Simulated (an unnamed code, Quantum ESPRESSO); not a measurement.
# LiY (Pm-3m): what goes wrong in a phonon run

What do faulty inputs do to a phonon run on LiY (Pm-3m)?

Main program and level: Quantum ESPRESSO 7.5; DFT PBEsol, scalar-relativistic, plane waves, GBRV ultrasoft pseudopotentials.

The structure was built from a prototype and need not be the compound's stable phase.

## 1. Starting point

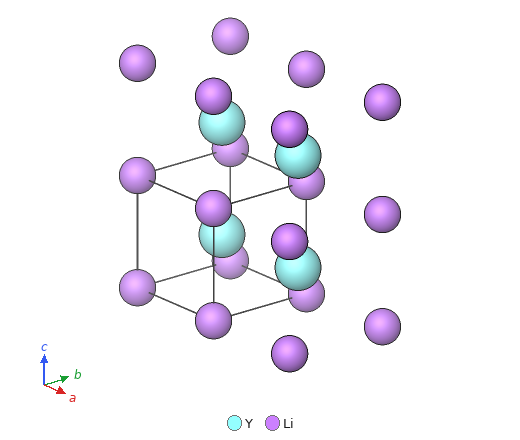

Start, viewed from a free direction; yttrium teal, lithium purple. 2×1×2 cells are drawn. Some periodic images of atoms are drawn too.

As a file:

```cif
data_structure
_symmetry_space_group_name_H-M 'P 1'
_symmetry_Int_Tables_number 1
_cell_length_a 3.6799
_cell_length_b 3.6799
_cell_length_c 3.6799
_cell_angle_alpha 90.000
_cell_angle_beta 90.000
_cell_angle_gamma 90.000
_cell_volume 49.83
loop_
_atom_site_label
_atom_site_type_symbol
_atom_site_fract_x
_atom_site_fract_y
_atom_site_fract_z
_atom_site_occupancy
Y1 Y 0.50000 0.50000 0.50000 1
Li2 Li 0.00000 0.00000 0.00000 1
```

## 2. Self-consistent run for the response

Perturbation theory inherits every error of the wavefunctions, so the threshold is set near the limit of the arithmetic. Occupations are smeared.

The input, scf.in:

```
&CONTROL
  calculation = 'scf'
  prefix      = 'x'
  outdir      = './tmp'
  pseudo_dir  = './pseudo'
  tprnfor     = .true.
  tstress     = .true.
/
&SYSTEM
  ibrav       = 1
  celldm(1)   = 6.95406084
  nat         = 2
  ntyp        = 2
  ecutwfc     = 45.0
  ecutrho     = 270.0
  occupations = 'smearing'
  smearing    = 'mv'
  degauss     = 0.02
/
&ELECTRONS
  conv_thr         = 1.0d-12
  mixing_beta      = 0.7
  electron_maxstep = 100
/
ATOMIC_SPECIES
 Y      88.9058  Y.upf
 Li      6.9400  Li.upf
ATOMIC_POSITIONS crystal
 Y      0.500000000   0.500000000   0.500000000
 Li     0.000000000   0.000000000   0.000000000
K_POINTS automatic
 10 10 10 0 0 0
```

Started as:

```
OMP_NUM_THREADS=1 mpirun -n 4 pw.x -nk 4 -in scf.in > scf.out
```

Log:

```text
[banners, grids, parts of the stress and lines that vanish by symmetry left out]
Program PWSCF v.7.5
     bravais-lattice index     =            1
     lattice parameter (alat)  =       6.9541  a.u.
[...]
kinetic-energy cutoff     =      45.0000  Ry
     charge density cutoff     =     270.0000  Ry
     scf convergence threshold =      1.0E-12
[...]
Exchange-correlation= SLA  PW   PSX  PSC
                           (   1   4  10   8   0   0   0)
[...]
48 Sym. Ops., with inversion, found
[...]
number of k points=    56  Marzari-Vanderbilt smearing, width (Ry)=  0.0200
[...]
End of self-consistent calculation
[...]
the Fermi energy is     6.6619 ev
!    total energy              =    -107.00421931 Ry
[...]
convergence has been achieved in  10 iterations
[...]
atom    1 type  1   force =     0.00000000    0.00000000    0.00000000
     atom    2 type  2   force =     0.00000000    0.00000000    0.00000000
     Total force =     0.000000     Total SCF correction =     0.000000
[...]
total   stress  (Ry/bohr**3)                   (kbar)     P=        0.30
[...]
XML data file, charge density, pseudopotentials, collected wavefunctions

   JOB DONE.
```

Run time: 5.3 s. Hardware: 4 MPI ranks of Arm Neoverse V2, shared host; 21 s of CPU time.

This step gave:

* volume per atom: 24.92 Å³
* pressure: 0.03 GPa
* gap on the k-mesh: 0 eV

The cell stands at 0.03 GPa, close enough for phonons.

## 3. Zone-centre response

At q = 0 one unit cell holds all displacements; symmetry groups them into irreducible representations that are solved one by one. With smeared occupations no response to a homogeneous field can be asked.

The input, ph.in:

```
phonons
&INPUTPH
  prefix       = 'x'
  outdir       = './tmp'
  fildyn       = 'g.dyn'
  tr2_ph       = 1.0d-18
  alpha_mix(1) = 0.4
  nmix_ph      = 8
/
0.000000000 0.000000000 0.000000000
```

Started as:

```
OMP_NUM_THREADS=1 mpirun -n 4 ph.x -nk 4 -in ph.in > ph.out
```

Log:

```text
[banners, grids, parts of the stress and lines that vanish by symmetry left out]
[banner, memory and clock lines left out]
Program PHONON v.7.5

     ./tmp/x.save/

     IMPORTANT: XC functional enforced from input :
     Exchange-correlation= PBESOL
                           (   1   4  10   8   0   0   0)
     Any further DFT definition will be discarded
     Please, verify this is what you really want

     G-vector sticks info

     Reading collected, re-writing distributed wavefunctions in ./tmp/

     Number and degeneracy of irreps per q-point
       N         xq(1)         xq(2)         xq(3)   N irreps
       1   0.000000000   0.000000000   0.000000000       2
        3   3

     Calculation of q =    0.0000000   0.0000000   0.0000000

     phonons

     bravais-lattice index     =            1
     lattice parameter (alat)  =       6.9541  a.u.
     unit-cell volume          =     336.2912 (a.u.)^3
     number of atoms/cell      =            2
     number of atomic types    =            2
     kinetic-energy cut-off    =      45.0000  Ry
     charge density cut-off    =     270.0000  Ry
     convergence threshold     =      1.0E-18
     beta                      =       0.4000
     number of iterations used =            8
     Exchange-correlation= PBESOL
                           (   1   4  10   8   0   0   0)

     celldm(1)=    6.95406  celldm(2)=    0.00000  celldm(3)=    0.00000
     celldm(4)=    0.00000  celldm(5)=    0.00000  celldm(6)=    0.00000

     crystal axes: (cart. coord. in units of alat)
               a(1) = (  1.0000  0.0000  0.0000 )
               a(2) = (  0.0000  1.0000  0.0000 )
               a(3) = (  0.0000  0.0000  1.0000 )

     reciprocal axes: (cart. coord. in units 2 pi/alat)
               b(1) = (  1.0000  0.0000  0.0000 )
               b(2) = (  0.0000  1.0000  0.0000 )
               b(3) = (  0.0000  0.0000  1.0000 )

     Atoms inside the unit cell:

     Cartesian axes

     site n.  atom      mass           positions (alat units)
        1  Y      88.9058   tau(    1) = (    0.50000    0.50000    0.50000  )
        2  Li      6.9400   tau(    2) = (    0.00000    0.00000    0.00000  )

     Computing dynamical matrix for
                    q = (   0.0000000   0.0000000   0.0000000 )

     49 Sym.Ops. (with q -> -q+G )

     G cutoff =  330.7356  (  25269 G-vectors)     FFT grid: ( 40, 40, 40)
     G cutoff =  220.4904  (  13613 G-vectors)  smooth grid: ( 30, 30, 30)

     number of k points=    56  Marzari-Vanderbilt smearing, width (Ry)=  0.0200
                       cart. coord. in units 2pi/alat
        k(    1) = (   0.0000000   0.0000000   0.0000000), wk =   0.0020000
        k(    2) = (   0.0000000   0.0000000   0.1000000), wk =   0.0120000
        k(    3) = (   0.0000000   0.0000000   0.2000000), wk =   0.0120000
        [... further k-points left out ...]

     PseudoPot. # 1 for Y  read from file:
     ./pseudo/Y.upf
     Pseudo is Ultrasoft + core correction, Zval = 11.0
     Using radial grid of  885 points,  6 beta functions with:
                l(1) =   0
                l(2) =   0
                l(3) =   1
                l(4) =   1
                l(5) =   2
                l(6) =   2
     Q(r) pseudized with  8 coefficients,  rinner =    1.200   1.200   1.200
                                                       1.200   1.200

     PseudoPot. # 2 for Li read from file:
     ./pseudo/Li.upf
     Pseudo is Ultrasoft, Zval =  3.0
     Using radial grid of  751 points,  5 beta functions with:
                l(1) =   0
                l(2) =   0
                l(3) =   0
                l(4) =   1
                l(5) =   1
     Q(r) pseudized with 10 coefficients,  rinner =    1.150   1.150   1.150

     Mode symmetry, O_h (m-3m)  point group:

     Atomic displacements:
     There are    2 irreducible representations

     Representation     1      3 modes -  To be done

     Representation     2      3 modes -  To be done

     Alpha used in Ewald sum =   2.7000

     Representation #   1 modes #   1   2   3

     Self-consistent Calculation
      thresh= 1.000E-02 alpha_mix =  0.400 |ddv_scf|^2 =  1.013E-07
      thresh= 3.182E-05 alpha_mix =  0.400 |ddv_scf|^2 =  1.772E-08
      thresh= 1.331E-05 alpha_mix =  0.400 |ddv_scf|^2 =  1.356E-09
      thresh= 3.683E-06 alpha_mix =  0.400 |ddv_scf|^2 =  3.688E-11
      thresh= 6.073E-07 alpha_mix =  0.400 |ddv_scf|^2 =  4.127E-13
      thresh= 6.424E-08 alpha_mix =  0.400 |ddv_scf|^2 =  7.700E-14
      thresh= 2.775E-08 alpha_mix =  0.400 |ddv_scf|^2 =  1.702E-16
      thresh= 1.305E-09 alpha_mix =  0.400 |ddv_scf|^2 =  2.752E-18
      thresh= 1.659E-10 alpha_mix =  0.400 |ddv_scf|^2 =  1.133E-19

     End of self-consistent calculation

     Convergence has been achieved

     Representation #   2 modes #   4   5   6

     Self-consistent Calculation
      thresh= 1.000E-02 alpha_mix =  0.400 |ddv_scf|^2 =  9.004E-07
      thresh= 9.489E-05 alpha_mix =  0.400 |ddv_scf|^2 =  5.095E-08
      thresh= 2.257E-05 alpha_mix =  0.400 |ddv_scf|^2 =  2.803E-09
      thresh= 5.294E-06 alpha_mix =  0.400 |ddv_scf|^2 =  5.892E-12
      thresh= 2.427E-07 alpha_mix =  0.400 |ddv_scf|^2 =  1.403E-12
      thresh= 1.184E-07 alpha_mix =  0.400 |ddv_scf|^2 =  5.118E-15
      thresh= 7.154E-09 alpha_mix =  0.400 |ddv_scf|^2 =  8.315E-17
      thresh= 9.118E-10 alpha_mix =  0.400 |ddv_scf|^2 =  8.801E-18
      thresh= 2.967E-10 alpha_mix =  0.400 |ddv_scf|^2 =  2.249E-19

     End of self-consistent calculation

     Convergence has been achieved

     Number of q in the star =    1
     List of q in the star:
          1   0.000000000   0.000000000   0.000000000

     Diagonalizing the dynamical matrix

     q = (    0.000000000   0.000000000   0.000000000 )

 **************************************************************************
     freq (    1) =      -0.743925 [THz] =     -24.814668 [cm-1]
     freq (    2) =      -0.743925 [THz] =     -24.814668 [cm-1]
     freq (    3) =      -0.743925 [THz] =     -24.814668 [cm-1]
     freq (    4) =       9.831576 [THz] =     327.946072 [cm-1]
     freq (    5) =       9.831576 [THz] =     327.946072 [cm-1]
     freq (    6) =       9.831576 [THz] =     327.946072 [cm-1]
 **************************************************************************

     Mode symmetry, O_h (m-3m)  point group:

     freq (   1-   3) =        -24.8  [cm-1]   --> T_1u G_15  G_4- I
     freq (   4-   6) =        327.9  [cm-1]   --> T_1u G_15  G_4- I
```

Wall time 59 s (4 MPI ranks); 3.9 min of CPU time.

Read from the output:

```
largest acoustic frequency at the zone centre before the sum rule : -24.81 cm⁻¹
highest optical zone-centre mode (no LO-TO term)                  : 327.9 cm⁻¹
lowest optical zone-centre mode                                   : 327.9 cm⁻¹
```

The acoustic modes at Γ come out as far as 24.8 cm⁻¹ from zero, where they should vanish, a sizeable error of basis and grid or of the response kernel of this functional.

## 4. Self-consistent run for the response: a ground state far from converged

Changes to scf.in since step 2:

```diff
@@ -20,5 +20,5 @@
 &ELECTRONS
-  conv_thr         = 1.0d-12
+  conv_thr         = 0.001
   mixing_beta      = 0.7
-  electron_maxstep = 100
+  electron_maxstep = 60
 /
```

Started as:

```
OMP_NUM_THREADS=1 mpirun -n 4 pw.x -nk 4 -in scf.in > scf.out
```

Log:

```text
[banners, grids, parts of the stress and lines that vanish by symmetry left out]
[banner, memory and clock lines left out]
Program PWSCF v.7.5

[...]
kinetic-energy cutoff     =      45.0000  Ry
     charge density cutoff     =     270.0000  Ry
     scf convergence threshold =      1.0E-03
[...]
Exchange-correlation= SLA  PW   PSX  PSC
                           (   1   4  10   8   0   0   0)
[...]
48 Sym. Ops., with inversion, found
[...]
number of k points=    56  Marzari-Vanderbilt smearing, width (Ry)=  0.0200
[...]
End of self-consistent calculation
[...]
the Fermi energy is     6.6696 ev
!    total energy              =    -107.00404955 Ry
[...]
convergence has been achieved in   3 iterations
[...]
atom    1 type  1   force =     0.00000000    0.00000000    0.00000000
     atom    2 type  2   force =     0.00000000    0.00000000    0.00000000
     Total force =     0.000000     Total SCF correction =     0.000000
[...]
total   stress  (Ry/bohr**3)                   (kbar)     P=       -8.43
[...]
XML data file, charge density, pseudopotentials, collected wavefunctions
```

Wall time 2.4 s (4 MPI ranks).

The program raised no error, yet the settings are not those of a careful run.

The fault: a ground state far from converged; the pressure is -0.843 GPa against 0.03 GPa in the sound run.

Errors of the wavefunctions pass into the response; the ground state has to be converged as tightly as in the sound run.

## 5. Linear response at Γ: a ground state far from converged

The response is run on the faulty ground state of the step before.

It starts from a fresh copy of the ground state of step 4.

The input, ph.in:

```
phonons
&INPUTPH
  prefix       = 'x'
  outdir       = './tmp'
  fildyn       = 'b.dyn'
  tr2_ph       = 1.0d-18
  alpha_mix(1) = 0.4
  nmix_ph      = 8
  niter_ph     = 50
/
0.000000000 0.000000000 0.000000000
```

Started as:

```
OMP_NUM_THREADS=1 mpirun -n 4 ph.x -nk 4 -in ph.in > ph.out
```

Log:

```text
[banners, grids, parts of the stress and lines that vanish by symmetry left out]
[banner, memory and clock lines left out]
Program PHONON v.7.5

     ./tmp/x.save/

     IMPORTANT: XC functional enforced from input :
     Exchange-correlation= PBESOL
                           (   1   4  10   8   0   0   0)
     Any further DFT definition will be discarded
     Please, verify this is what you really want

     G-vector sticks info

     Reading collected, re-writing distributed wavefunctions in ./tmp/

     Number and degeneracy of irreps per q-point
       N         xq(1)         xq(2)         xq(3)   N irreps
       1   0.000000000   0.000000000   0.000000000       2
        3   3

     Calculation of q =    0.0000000   0.0000000   0.0000000

     phonons

     bravais-lattice index     =            1
     lattice parameter (alat)  =       6.9541  a.u.
     unit-cell volume          =     336.2912 (a.u.)^3
     number of atoms/cell      =            2
     number of atomic types    =            2
     kinetic-energy cut-off    =      45.0000  Ry
     charge density cut-off    =     270.0000  Ry
     convergence threshold     =      1.0E-18
     beta                      =       0.4000
     number of iterations used =            8
     Exchange-correlation= PBESOL
                           (   1   4  10   8   0   0   0)

     celldm(1)=    6.95406  celldm(2)=    0.00000  celldm(3)=    0.00000
     celldm(4)=    0.00000  celldm(5)=    0.00000  celldm(6)=    0.00000

     crystal axes: (cart. coord. in units of alat)
               a(1) = (  1.0000  0.0000  0.0000 )
               a(2) = (  0.0000  1.0000  0.0000 )
               a(3) = (  0.0000  0.0000  1.0000 )

     reciprocal axes: (cart. coord. in units 2 pi/alat)
               b(1) = (  1.0000  0.0000  0.0000 )
               b(2) = (  0.0000  1.0000  0.0000 )
               b(3) = (  0.0000  0.0000  1.0000 )

     Atoms inside the unit cell:

     Cartesian axes

     site n.  atom      mass           positions (alat units)
        1  Y      88.9058   tau(    1) = (    0.50000    0.50000    0.50000  )
        2  Li      6.9400   tau(    2) = (    0.00000    0.00000    0.00000  )

     Computing dynamical matrix for
                    q = (   0.0000000   0.0000000   0.0000000 )

     49 Sym.Ops. (with q -> -q+G )

     G cutoff =  330.7356  (  25269 G-vectors)     FFT grid: ( 40, 40, 40)
     G cutoff =  220.4904  (  13613 G-vectors)  smooth grid: ( 30, 30, 30)

     number of k points=    56  Marzari-Vanderbilt smearing, width (Ry)=  0.0200
                       cart. coord. in units 2pi/alat
        k(    1) = (   0.0000000   0.0000000   0.0000000), wk =   0.0020000
        k(    2) = (   0.0000000   0.0000000   0.1000000), wk =   0.0120000
        k(    3) = (   0.0000000   0.0000000   0.2000000), wk =   0.0120000
        [... further k-points left out ...]

     PseudoPot. # 1 for Y  read from file:
     ./pseudo/Y.upf
     Pseudo is Ultrasoft + core correction, Zval = 11.0
     Using radial grid of  885 points,  6 beta functions with:
                l(1) =   0
                l(2) =   0
                l(3) =   1
                l(4) =   1
                l(5) =   2
                l(6) =   2
     Q(r) pseudized with  8 coefficients,  rinner =    1.200   1.200   1.200
                                                       1.200   1.200

     PseudoPot. # 2 for Li read from file:
     ./pseudo/Li.upf
     Pseudo is Ultrasoft, Zval =  3.0
     Using radial grid of  751 points,  5 beta functions with:
                l(1) =   0
                l(2) =   0
                l(3) =   0
                l(4) =   1
                l(5) =   1
     Q(r) pseudized with 10 coefficients,  rinner =    1.150   1.150   1.150

     Mode symmetry, O_h (m-3m)  point group:

     Atomic displacements:
     There are    2 irreducible representations

     Representation     1      3 modes -  To be done

     Representation     2      3 modes -  To be done

     Alpha used in Ewald sum =   2.7000

     Representation #   1 modes #   1   2   3

     Self-consistent Calculation
      thresh= 1.000E-02 alpha_mix =  0.400 |ddv_scf|^2 =  1.015E-07
      thresh= 3.185E-05 alpha_mix =  0.400 |ddv_scf|^2 =  1.775E-08
      thresh= 1.332E-05 alpha_mix =  0.400 |ddv_scf|^2 =  1.357E-09
      thresh= 3.683E-06 alpha_mix =  0.400 |ddv_scf|^2 =  3.667E-11
      thresh= 6.055E-07 alpha_mix =  0.400 |ddv_scf|^2 =  4.056E-13
      thresh= 6.369E-08 alpha_mix =  0.400 |ddv_scf|^2 =  7.657E-14
      thresh= 2.767E-08 alpha_mix =  0.400 |ddv_scf|^2 =  1.708E-16
      thresh= 1.307E-09 alpha_mix =  0.400 |ddv_scf|^2 =  2.668E-18
      thresh= 1.633E-10 alpha_mix =  0.400 |ddv_scf|^2 =  1.122E-19

     End of self-consistent calculation

     Convergence has been achieved

     Representation #   2 modes #   4   5   6

     Self-consistent Calculation
      thresh= 1.000E-02 alpha_mix =  0.400 |ddv_scf|^2 =  9.004E-07
      thresh= 9.489E-05 alpha_mix =  0.400 |ddv_scf|^2 =  5.089E-08
      thresh= 2.256E-05 alpha_mix =  0.400 |ddv_scf|^2 =  2.805E-09
      thresh= 5.296E-06 alpha_mix =  0.400 |ddv_scf|^2 =  5.895E-12
      thresh= 2.428E-07 alpha_mix =  0.400 |ddv_scf|^2 =  1.401E-12
      thresh= 1.184E-07 alpha_mix =  0.400 |ddv_scf|^2 =  5.112E-15
      thresh= 7.150E-09 alpha_mix =  0.400 |ddv_scf|^2 =  8.234E-17
      thresh= 9.074E-10 alpha_mix =  0.400 |ddv_scf|^2 =  8.679E-18
      thresh= 2.946E-10 alpha_mix =  0.400 |ddv_scf|^2 =  2.255E-19

     End of self-consistent calculation

     Convergence has been achieved

     Number of q in the star =    1
     List of q in the star:
          1   0.000000000   0.000000000   0.000000000

     Diagonalizing the dynamical matrix

     q = (    0.000000000   0.000000000   0.000000000 )

 **************************************************************************
     freq (    1) =     -12.679912 [THz] =    -422.956322 [cm-1]
     freq (    2) =     -12.679912 [THz] =    -422.956322 [cm-1]
     freq (    3) =     -12.679912 [THz] =    -422.956322 [cm-1]
     freq (    4) =       3.539176 [THz] =     118.054217 [cm-1]
     freq (    5) =       3.539176 [THz] =     118.054217 [cm-1]
     freq (    6) =       3.539176 [THz] =     118.054217 [cm-1]
 **************************************************************************

     Mode symmetry, O_h (m-3m)  point group:

     freq (   1-   3) =       -423.0  [cm-1]   --> T_1u G_15  G_4- I
     freq (   4-   6) =        118.1  [cm-1]   --> T_1u G_15  G_4- I
```

Wall time 61 s (4 MPI ranks); 4 min of CPU time.

The run ended normally, but on settings that are not sound.

The fault: a ground state far from converged; the modes run from -423 to 118 cm⁻¹, where the sound run has -25 to 328 cm⁻¹.

Errors of the wavefunctions pass into the response; the ground state has to be converged as tightly as in the sound run.

## 6. Self-consistent run for the response: a potential file that isn't there

A fault is put into the input on purpose.

Changes to scf.in since step 4:

```diff
@@ -20,3 +20,3 @@
 &ELECTRONS
-  conv_thr         = 0.001
+  conv_thr         = 1.0d-10
   mixing_beta      = 0.7
@@ -25,3 +25,3 @@
 ATOMIC_SPECIES
- Y      88.9058  Y.upf
+ Y      88.9058  Y.UPF
  Li      6.9400  Li.upf
```

Started as:

```
OMP_NUM_THREADS=1 mpirun -n 4 pw.x -nk 4 -in scf.in > scf.out
```

Log:

```text
[banner, memory and clock lines left out]
Program PWSCF v.7.5

 %%%%%%%%%%%%%%%%%%%%%%%%%%%%%%%%%%%%%%%%%%%%%%%%%%%%%%%%%%%%%%%%%%%%%%%%%%%%%%
     Error in routine readpp (1):
     file ./pseudo/Y.UPF not found
 %%%%%%%%%%%%%%%%%%%%%%%%%%%%%%%%%%%%%%%%%%%%%%%%%%%%%%%%%%%%%%%%%%%%%%%%%%%%%%

     stopping ...
[abort message of the MPI launcher left out]
[abort message of the MPI launcher left out]
```

Elapsed: 0.5 s, on 4 MPI ranks.

The program refused the input: “Error in routine readpp (1): file ./pseudo/Y.UPF not found”.

The fault: a potential file that isn't there.

File names are case-sensitive and are looked up in pseudo_dir.

## 7. Summary of results

| Property | Result |
| --- | --- |
| A ground state far from converged (pw.x) | ran to the end; the pressure is -0.843 GPa against 0.03 GPa in the sound run |
| A ground state far from converged (ph.x) | ran to the end; the modes run from -423 to 118 cm⁻¹, where the sound run has -25 to 328 cm⁻¹ |
| A potential file that isn't there (pw.x) | refused: Error in routine readpp (1): file ./pseudo/Y.UPF not found |

What this shows: An error message ends the chain for a potential file that isn't there. It runs on without an error for a ground state far from converged; there the results, not the exit status, have to be read.

[Host names and launcher messages were left out of these logs when they were recorded.]

[Logs are printed without paths, hosts, clocks, repeated set-up lines and the standing remarks that a program may print on its own settings, such as how far it seeks lower states.]

[Hosts, paths, dates, database ids (printed as entryN), source tags and the programs' standing remarks are cut or masked in the printed files.]
